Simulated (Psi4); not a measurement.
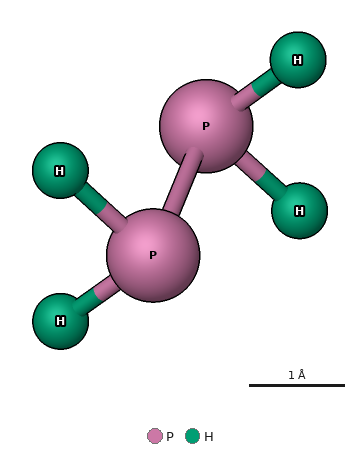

**Figure 1.** The input geometry (ball-and-stick view, seen at a tilt). Bond lengths as drawn: H–P 1.42 Å and P–P 2.23 Å.

# Energy and gradient calculation of P2H4

System: P2H4.
Method: HF/3-21G, RHF (Psi4 1.11).

The geometry comes from this level: PBE0-D4/def2-TZVP.

The input (h4p2.py)
```python
import psi4

psi4.set_memory('1600 MB')
psi4.set_num_threads(1)
psi4.set_output_file('h4p2.out', False)

with open('h4p2.xyz') as f:
    atoms = ''.join(f.readlines()[2:])
m = psi4.geometry('0 1\n' + atoms + 'symmetry c1\nno_reorient\nno_com')

psi4.set_options(dict(basis='3-21G', reference='rhf', puream=True, e_convergence=1e-09, d_convergence=1e-08, scf_type='pk'))

energy_value, wavefunction = psi4.gradient("hf", molecule=m, return_wfn=True)
psi4.oeprop(wavefunction, "MULLIKEN_CHARGES", "MAYER_INDICES", "WIBERG_LOWDIN_INDICES")
print('gradient / Eh bohr^-1')
print(energy_value.np.round(6))
print(f'energy = {wavefunction.energy():.10f} Eh')
for k, v in sorted(psi4.core.scalar_variables().items()):
    print(f'{k:45s} {v:18.10f}')
```

File h4p2.xyz
```
6
H4P2
P      0.365100    -1.048800    -0.082300
P     -0.365200     1.049100     0.078100
H     -0.497000    -1.521600     0.945000
H     -0.572100    -1.392900    -1.094900
H      0.502800     1.524600    -0.942900
H      0.566400     1.389600     1.097000
```

Hardware: 1 thread of AMD EPYC (Zen 5), 64 GiB of memory available, shared host.

Launched with:
```bash
python h4p2.py
```

Log
```
Psi4 1.11 release

gradient() will perform analytic gradient computation.

   => Loading Basis Set <=

    Name: 3-21G
    Role: ORBITAL
    Keyword: BASIS

         ---------------------------------------------------------
                                   SCF
                              RHF Reference
                        1 Threads,   1525 MiB Core
         ---------------------------------------------------------

  ==> Geometry <==

    Molecular point group: c1
    Full point group: C1

    Geometry (in Angstrom), charge = 0, multiplicity = 1:

       Center              X                  Y                   Z               Mass
    ------------   -----------------  -----------------  -----------------  -----------------
         P            0.365100000000    -1.048800000000    -0.082300000000    30.973761998420
         P           -0.365200000000     1.049100000000     0.078100000000    30.973761998420
         H           -0.497000000000    -1.521600000000     0.945000000000     1.007825032230
         H           -0.572100000000    -1.392900000000    -1.094900000000     1.007825032230
         H            0.502800000000     1.524600000000    -0.942900000000     1.007825032230
         H            0.566400000000     1.389600000000     1.097000000000     1.007825032230

  Running in c1 symmetry.

  Rotational constants: A =      2.15252  B =      0.19476  C =      0.19342 [cm^-1]
  Rotational constants: A =  64530.87906  B =   5838.88252  C =   5798.60463 [MHz]
  Nuclear repulsion =   88.619053933149516

  Charge       = 0
  Multiplicity = 1
  Electrons    = 34
  Nalpha       = 17
  Nbeta        = 17

  ==> Algorithm <==

  SCF Algorithm Type is PK.
  DIIS enabled.
  MOM disabled.
  Fractional occupation disabled.
  Guess Type is SAD.
  Energy threshold   = 1.00e-09
  Density threshold  = 1.00e-08
  Integral threshold = 1.00e-12

  ==> Primary Basis <==

  Basis Set: 3-21G
    Blend: 3-21G
    Number of shells: 22
    Number of basis functions: 34
    Number of Cartesian functions: 34
    Spherical Harmonics?: true
    Max angular momentum: 1

  ==> Integral Setup <==

  Using in-core PK algorithm.
   Calculation information:
      Number of atoms:                   6
      Number of AO shells:              22
      Number of primitives:             42
      Number of atomic orbitals:        34
      Number of basis functions:        34

      Integral cutoff                 1.00e-12
      Number of threads:                 1

  Performing in-core PK
  Using 354620 doubles for integral storage.
  We computed 30094 shell quartets total.
  Whereas there are 32131 unique shell quartets.

  ==> DiskJK: Disk-Based J/K Matrices <==

    J tasked:                  Yes
    K tasked:                  Yes
    wK tasked:                  No
    Memory [MiB]:             1144
    Schwarz Cutoff:          1E-12

  Minimum eigenvalue in the overlap matrix is 1.1811248945E-02.
  Reciprocal condition number of the overlap matrix is 3.1735823956E-03.
    Using symmetric orthogonalization.

  ==> Pre-Iterations <==

  SCF Guess: Superposition of Atomic Densities via on-the-fly atomic UHF (no occupation information).

   -------------------------
    Irrep   Nso     Nmo
   -------------------------
     A         34      34
   -------------------------
    Total      34      34
   -------------------------

  ==> Iterations <==

                        Total Energy        Delta E     RMS |[F,P]|

   @RHF iter SAD:  -679.83799027289797   -6.79838e+02   0.00000e+00
   @RHF iter   1:  -680.23971393201111   -4.01724e-01   4.96907e-03 DIIS/ADIIS
   @RHF iter   2:  -680.26860683050415   -2.88929e-02   1.06160e-03 DIIS/ADIIS
   @RHF iter   3:  -680.26999830853970   -1.39148e-03   2.66918e-04 DIIS/ADIIS
   @RHF iter   4:  -680.27011953556303   -1.21227e-04   5.80892e-05 DIIS
   @RHF iter   5:  -680.27012535454890   -5.81899e-06   6.69911e-06 DIIS
   @RHF iter   6:  -680.27012545320997   -9.86611e-08   1.10409e-06 DIIS
   @RHF iter   7:  -680.27012545624120   -3.03123e-09   1.80880e-07 DIIS
   @RHF iter   8:  -680.27012545632681   -8.56062e-11   1.68622e-08 DIIS
   @RHF iter   9:  -680.27012545632681    0.00000e+00   1.94905e-09 DIIS
  Energy and wave function converged.

  ==> Post-Iterations <==

    Orbital Energies [Eh]
    ---------------------

    Doubly Occupied:

       1A    -79.399299     2A    -79.399290     3A     -7.474297
       4A     -7.473703     5A     -5.357783     6A     -5.357210
       7A     -5.357163     8A     -5.357073     9A     -5.354727
      10A     -5.354677    11A     -0.940230    12A     -0.804782
      13A     -0.561821    14A     -0.502482    15A     -0.463683
      16A     -0.454363    17A     -0.344129

    Virtual:

      18A      0.117272    19A      0.163536    20A      0.173632
      21A      0.202303    22A      0.256710    23A      0.575115
      24A      0.590233    25A      0.615043    26A      0.628802
      27A      0.650743    28A      0.652630    29A      0.813424
      30A      0.909447    31A      1.221351    32A      1.236470
      33A      1.247565    34A      1.294776

    Final Occupation by Irrep:
              A
    DOCC [    17 ]
    NA   [    17 ]
    NB   [    17 ]

  @RHF Final Energy:  -680.27012545632681

   => Energetics <=

    Nuclear Repulsion Energy =             88.6190539331495160
    One-Electron Energy =               -1117.8649348286253371
    Two-Electron Energy =                 348.9757554391490544
    Total Energy =                       -680.2701254563269231

Computation Completed

Properties will be evaluated at   0.000000,   0.000000,   0.000000 [a0]

Properties computed using the SCF density matrix

 Multipole Moments:

 ------------------------------------------------------------------------------------
     Multipole            Electronic (a.u.)      Nuclear  (a.u.)        Total (a.u.)
 ------------------------------------------------------------------------------------

 L = 1.  Multiply by 2.5417464519 to convert [e a0] to [Debye]
 Dipole X            :          0.0027549           -0.0026456            0.0001093
 Dipole Y            :         -0.0080362            0.0079368           -0.0000994
 Dipole Z            :          0.1132390           -0.1111159            0.0021231
 Magnitude           :                                                    0.0021282

 ------------------------------------------------------------------------------------

	total time  =          0 seconds =       0.00 minutes

         ------------------------------------------------------------
                                   SCF GRAD
         ------------------------------------------------------------

  ==> Geometry <==

    Molecular point group: c1
    Full point group: C1

    Geometry (in Angstrom), charge = 0, multiplicity = 1:

       Center              X                  Y                   Z               Mass
    ------------   -----------------  -----------------  -----------------  -----------------
         P            0.365100000000    -1.048800000000    -0.082300000000    30.973761998420
         P           -0.365200000000     1.049100000000     0.078100000000    30.973761998420
         H           -0.497000000000    -1.521600000000     0.945000000000     1.007825032230
         H           -0.572100000000    -1.392900000000    -1.094900000000     1.007825032230
         H            0.502800000000     1.524600000000    -0.942900000000     1.007825032230
         H            0.566400000000     1.389600000000     1.097000000000     1.007825032230

  Nuclear repulsion =   88.619053933149516

  ==> Basis Set <==

  Basis Set: 3-21G
    Blend: 3-21G
    Number of shells: 22
    Number of basis functions: 34
    Number of Cartesian functions: 34
    Spherical Harmonics?: true
    Max angular momentum: 1

  ==> DirectJKGrad: Integral-Direct SCF Gradients <==

    Gradient:                    1
    J tasked:                  Yes
    K tasked:                  Yes
    wK tasked:                  No
    Integrals threads:           1
    Schwarz Cutoff:          1E-12

  -Total Gradient:
     Atom            X                  Y                   Z
    ------   -----------------  -----------------  -----------------
       1       -0.000108437299     0.034389283855     0.002223945281
       2        0.000137185636    -0.034372603234    -0.002233099321
       3       -0.003241352182     0.003234506205    -0.002427813609
       4       -0.003054817630     0.002877436769     0.003040745565
       5        0.003225353855    -0.003238305869     0.002441524353
       6        0.003042067619    -0.002890317735    -0.003045302269

	total time  =          0 seconds =       0.00 minutes

Properties will be evaluated at   0.000000,   0.000000,   0.000000 [a0]
OEProp: No title given, name of density matrix used for the following properties is 'SCF density'
  Mulliken Charges: (a.u.)
   Center  Symbol    Alpha    Beta     Spin     Total
       1     P     7.49299  7.49299  0.00000  0.01402
       2     P     7.49298  7.49298  0.00000  0.01403
       3     H     0.50353  0.50353  0.00000 -0.00705
       4     H     0.50348  0.50348  0.00000 -0.00696
       5     H     0.50348  0.50348  0.00000 -0.00697
       6     H     0.50353  0.50353  0.00000 -0.00706

   Total alpha = 17.00000, Total beta = 17.00000, Total charge = -0.00000

  Mayer Bond Indices:

  Irrep: 1 Size: 6 x 6

                 1                   2                   3                   4                   5

    1     0.00000000000000     0.86426755068626     0.91655391520521     0.91651514196510     0.01106681341019
    2     0.86426755068626     0.00000000000000     0.01107572571062     0.01106729881772     0.91650654242182
    3     0.91655391520521     0.01107572571062     0.00000000000000     0.01103172390734     0.01281843825124
    4     0.91651514196510     0.01106729881772     0.01103172390734     0.00000000000000     0.00028019218419
    5     0.01106681341019     0.91650654242182     0.01281843825124     0.00028019218419     0.00000000000000
    6     0.01107196861788     0.91654898465519     0.00027173495681     0.01281793458083     0.01103643945110

                 6

    1     0.01107196861788
    2     0.91654898465519
    3     0.00027173495681
    4     0.01281793458083
    5     0.01103643945110
    6     0.00000000000000

  Atomic Valences:

 #  #
 Irrep: 1
      1:    2.719475389884642
      2:    2.719466102291601
      3:    0.951751538031212
      4:    0.951712291455171
      5:    0.951708425718529
      6:    0.951747062261798

  Wiberg Bond Indices using Orthogonal Lowdin Orbitals:

  Irrep: 1 Size: 6 x 6

                 1                   2                   3                   4                   5

    1     0.00000000000000     1.11242742674465     0.98915072460038     0.98917061707063     0.01105770808530
    2     1.11242742674465     0.00000000000000     0.01100622748557     0.01105803615390     0.98917183902641
    3     0.98915072460038     0.01100622748557     0.00000000000000     0.00348773008633     0.01090664251097
    4     0.98917061707063     0.01105803615390     0.00348773008633     0.00000000000000     0.00070402116143
    5     0.01105770808530     0.98917183902641     0.01090664251097     0.00070402116143     0.00000000000000
    6     0.01100603271473     0.98915186916193     0.00076477149809     0.01090651499131     0.00348867765974

                 6

    1     0.01100603271473
    2     0.98915186916193
    3     0.00076477149809
    4     0.01090651499131
    5     0.00348867765974
    6     0.00000000000000

  Atomic Valences:

 #  #
 Irrep: 1
      1:    3.112812509215692
      2:    3.112815398572467
      3:    1.015316096181345
      4:    1.015326919463588
      5:    1.015328888443852
      6:    1.015317866025804
```

Standard output
```
gradient / Eh bohr^-1
[[-0.000108  0.034389  0.002224]
 [ 0.000137 -0.034373 -0.002233]
 [-0.003241  0.003235 -0.002428]
 [-0.003055  0.002877  0.003041]
 [ 0.003225 -0.003238  0.002442]
 [ 0.003042 -0.00289  -0.003045]]
energy = -680.2701254563 Eh
CURRENT ENERGY                                   -680.2701254563
CURRENT REFERENCE ENERGY                         -680.2701254563
DD SOLVATION ENERGY                                 0.0000000000
HF KINETIC ENERGY                                 679.9230332398
HF POTENTIAL ENERGY                             -1360.1931586961
HF TOTAL ENERGY                                  -680.2701254563
HF VIRIAL RATIO                                     2.0005104875
NUCLEAR REPULSION ENERGY                           88.6190539331
ONE-ELECTRON ENERGY                             -1117.8649348286
PCM POLARIZATION ENERGY                             0.0000000000
PE ENERGY                                           0.0000000000
SCF ITERATION ENERGY                             -680.2701254563
SCF ITERATIONS                                      9.0000000000
SCF TOTAL ENERGY                                 -680.2701254563
TWO-ELECTRON ENERGY                               348.9757554391
```

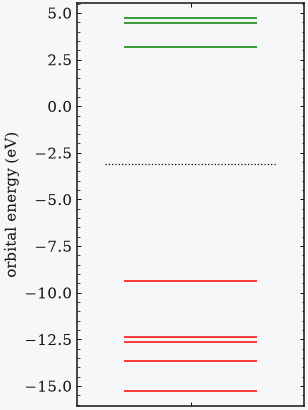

**Figure 2.** Orbital energies near the frontier; the dotted line parts filled from empty levels, and levels within 0.02 eV of each other stand side by side. Highest filled −9.36 eV, lowest empty 3.19 eV, 12.55 eV apart.

Summary

- outcome: converged
- total energy: −680.270125 hartree
- basis functions: 34
- largest force: 1.772 eV/Å
- HOMO: −9.36 eV
- LUMO: 3.19 eV
- dipole moment: 0.01 D
- wall time: 0.94 s
- peak memory: 0.18 GiB
